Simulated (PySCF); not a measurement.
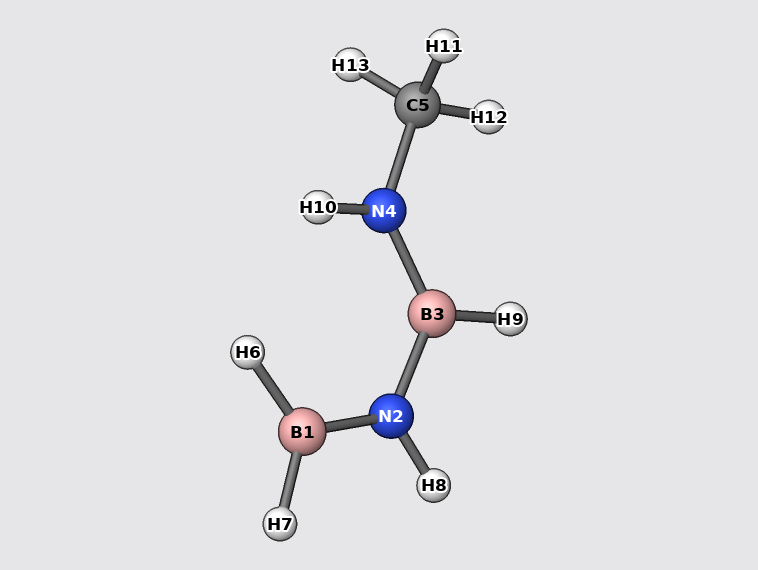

The questions are on isotropic NMR shieldings of the B atoms. Computed geometry: PBE0-D3(BJ)/def2-SVP optimisation. No frequency run is at hand to confirm it as a minimum. Properties computed with GIAO PBE0/pcSseg-1 NMR shielding, non-relativistic, IEF-PCM benzene (PySCF 2.14.0).

List the isotropic NMR shieldings of the B atoms.

```
atom  σ (ppm)
  B1     59.8
  B3     73.1
```

The PBE0/pcSseg-1 NMR shielding run behind this (13 atoms in its input) took 9.5 s on one thread of Arm Neoverse V1, with a peak memory of 0.61 GiB. The host was shared with other jobs, which can slow a run.
